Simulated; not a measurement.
# States layer by layer in three layers of 1T-PbCl₂

The density of states of three layers of 1T-PbCl₂, projected onto the atoms of each layer (PBE-D3(BJ), 24 × 24 k-points in the plane). Symbols along the top name the layers, the dashed line is the valence edge. The brightest or darkest 1 % of values share one colour.

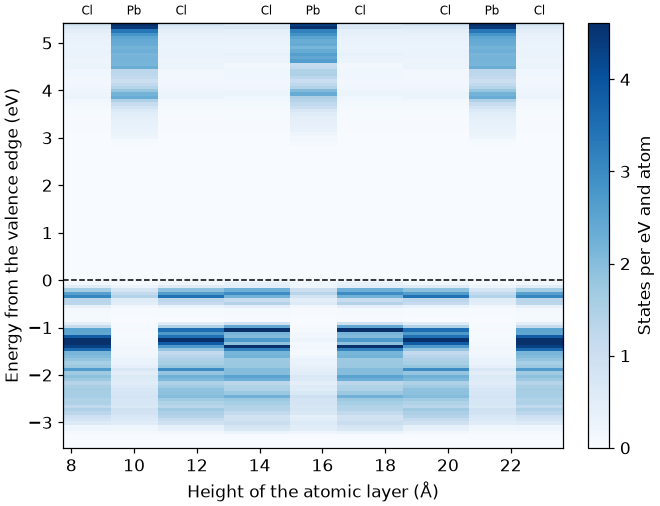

On this mesh of k-points the gap is 2.84 eV, and no layer has states in it. In the top 1 eV of the valence band the Cl layers at 14.2 and 17.2 Å have the most states per atom (1.00 per eV), in the lowest 1 eV of the conduction band the Pb layers at 10.0, 15.7 and 21.4 Å (0.50). Spin–orbit coupling is left out. The sheet is a model: the run doesn't tell whether it can be made.

Unless a measurement is named, the values are calculated.

Measured cost: 4.1 min on 2 threads of Arm Neoverse N1, shared host (SCF and DOS, PBE-D3(BJ), PbCl2, 9 atoms, k-mesh 24×24×1, cutoff 420 eV).
